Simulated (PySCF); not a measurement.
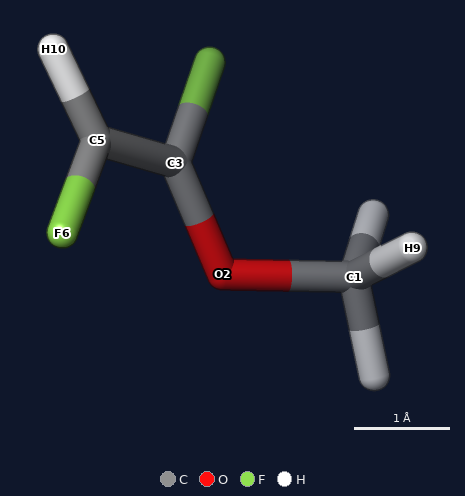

The input geometry (stick view, seen at a tilt; atoms are numbered from 1 in the order of the input). Bond lengths as drawn: C–C 1.33 Å, C–F 1.34 to 1.36 Å, C–H 1.08 to 1.09 Å and C–O 1.33 to 1.42 Å.

**Run report: C3H4F2O, spin–spin coupling calculation**

The run: spin–spin coupling calculation of C3H4F2O. Method and program: B3LYP/pcJ-1 indirect spin-spin coupling, non-relativistic, gas phase (PySCF 2.14.0).

The geometry comes from this level: GFN2-xTB, NEB image 2 of 0 to 8. It belongs to a series of runs on one base structure; here: NEB image 2 of 0 to 8. Figures and captions count atoms from 1; the log counts them from 0 in places.

Input file
```
{"job": {"kind": "j", "xc": "B3LYP", "basis": "pcJ-1"}, "charge": 0, "multiplicity": 1}
C     -1.610100    -0.227500     0.209300
O     -0.270500    -0.451300     0.638700
C      0.663800     0.328000     0.105500
F      0.352500     1.646300     0.032500
C      1.863100    -0.040800    -0.329200
F      2.230800    -1.330200    -0.349300
H     -2.212700    -0.959400     0.741500
H     -1.942100     0.783800     0.455000
H     -1.690800    -0.389700    -0.868700
H      2.624700     0.645600    -0.657700
```

The first line tells a small driver script what to run in PySCF; the rest is the geometry in Å.

Machine: 1 CPU thread, shared host.

Launched with:
```bash
OMP_NUM_THREADS=1 python <driver script> task.json out
```

Log
```
coarse grid: 9000 points
cycle   1  E = -391.4326620118  dE =  8.348e-01  |g| = 7.767e-01  |ddm| = 2.615e+00
cycle   2  E = -391.3001235523  dE =  1.325e-01  |g| = 1.208e+00  |ddm| = 1.196e+00
cycle   3  E = -391.5238825682  dE = -2.238e-01  |g| = 9.137e-02  |ddm| = 7.854e-01
cycle   4  E = -391.5250449854  dE = -1.162e-03  |g| = 4.588e-02  |ddm| = 7.561e-02
cycle   5  E = -391.5253269717  dE = -2.820e-04  |g| = 1.253e-02  |ddm| = 2.898e-02
cycle   6  E = -391.5253491743  dE = -2.220e-05  |g| = 3.097e-03  |ddm| = 8.722e-03
cycle   7  E = -391.5253509151  dE = -1.741e-06  |g| = 1.045e-03  |ddm| = 2.558e-03
final grid: 89528 points
cycle   8  E = -391.5867948955  dE = -1.636e-04  |g| = 7.224e-03  |ddm| = 1.510e-02
cycle   9  E = -391.5867865711  dE =  8.324e-06  |g| = 1.021e-02  |ddm| = 9.721e-03
cycle  10  E = -391.5868032397  dE = -1.667e-05  |g| = 9.081e-04  |ddm| = 5.949e-03
cycle  11  E = -391.5868033245  dE = -8.477e-08  |g| = 4.963e-04  |ddm| = 8.429e-04
cycle  12  E = -391.5868033742  dE = -4.974e-08  |g| = 6.789e-05  |ddm| = 3.186e-04
cycle  13  E = -391.5868033751  dE = -8.383e-10  |g| = 2.516e-05  |ddm| = 6.833e-05
```

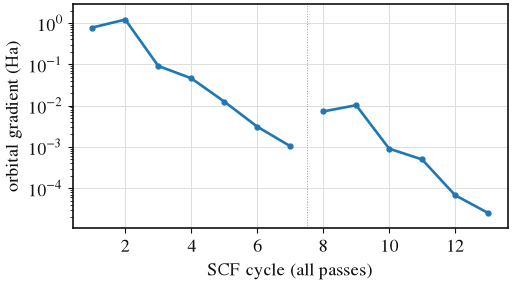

Convergence of the self-consistent field: orbital gradient against the SCF cycle. The dotted line marks the change from a coarse to the final integration grid. The first 7 cycles use a coarse grid, the final grid takes over at cycle 8, and the field converges after 13 cycles in all.

```
converged SCF energy = -391.5868033751

Indirect spin-spin couplings (Hz)
  i      j    bonds     total        FC       PSO       DSO        SD
  0 C    1 O    1     22.628    24.344    -1.595    -0.121         -
  0 C    2 C    2     -3.760    -3.506    -0.237    -0.017         -
  0 C    3 F    3      5.941     6.412    -0.720     0.006     0.242
  0 C    4 C    3      2.319     2.287     0.118    -0.087         -
  0 C    5 F    4      2.114     2.292     0.193    -0.239    -0.133
  0 C    6 H    1    154.390   153.612     0.064     0.715         -
  0 C    7 H    1    153.006   152.188     0.034     0.784         -
  0 C    8 H    1    147.076   146.207     0.098     0.771         -
  0 C    9 H    4     -0.608    -0.579     0.381    -0.410         -
  1 O    2 C    1     30.047    25.474     4.757    -0.183         -
  1 O    3 F    2     11.930     6.721     8.409     0.098    -3.298
  1 O    4 C    2     -7.739    -9.072     1.320     0.012         -
  1 O    5 F    3     -7.123    -3.121    -0.199    -0.020    -3.783
  1 O    6 H    2    -14.963   -14.259    -0.733     0.029         -
  1 O    7 H    2     -2.249    -1.634    -0.725     0.110         -
  1 O    8 H    2     -2.528    -1.892    -0.739     0.103         -
  1 O    9 H    3     -3.386    -3.839     0.147     0.306         -
  2 C    3 F    1   -341.839  -338.322    -7.590     1.075     2.999
  2 C    4 C    1    148.335   156.540    -8.588     0.383         -
  2 C    5 F    2     31.157    28.790   -13.770    -0.024    16.161
  2 C    6 H    3     10.564    10.582     0.532    -0.550         -
  2 C    7 H    3      2.703     2.848    -0.117    -0.028         -
  2 C    8 H    3      0.468     0.501    -0.122     0.089         -
  2 C    9 H    2     14.595    15.849    -1.048    -0.205         -
  3 F    4 C    2     85.086    75.860    -3.514    -0.053    12.793
  3 F    5 F    3   -163.976   -24.333  -160.510    -1.643    22.511
  3 F    6 H    4      0.907     1.166     1.485    -1.620    -0.124
  3 F    7 H    4      0.771     0.585    -0.760     1.106    -0.159
  3 F    8 H    4      2.989     2.451     1.290    -0.272    -0.480
  3 F    9 H    3     -3.204    -3.677     1.376    -0.062    -0.841
  4 C    5 F    1   -309.096  -320.419     7.733     0.763     2.827
  4 C    6 H    4     -0.236    -0.186     0.329    -0.379         -
  4 C    9 H    1    214.290   213.710    -0.586     1.165         -
  5 F    8 H    5      0.850     0.510     0.487    -0.365     0.218
  5 F    9 H    2     78.415    71.141    11.136    -1.762    -2.099
  6 H    7 H    2    -11.755   -11.746     2.626    -2.634         -
  6 H    8 H    2    -12.052   -12.031     2.634    -2.654         -
  6 H    9 H    5      0.240     0.374     1.492    -1.625         -
  7 H    8 H    2     -9.761    -9.799     2.456    -2.418         -
  7 H    9 H    5     -0.194    -0.059     1.216    -1.352         -
  8 H    9 H    5     -0.225    -0.108     0.929    -1.047         -
```

Key numbers

```json
{"quantity": "outcome", "value": "converged"}
{"quantity": "total energy", "value": "−391.586803 hartree"}
{"quantity": "HOMO", "value": "−6.60 eV"}
{"quantity": "LUMO", "value": "0.55 eV"}
{"quantity": "dipole moment", "value": "1.98 D"}
{"quantity": "wall time", "value": "15 s"}
{"quantity": "peak memory", "value": "0.81 GiB"}
```

Hardware: one thread of AMD EPYC 9R14. The machine was shared with other jobs.
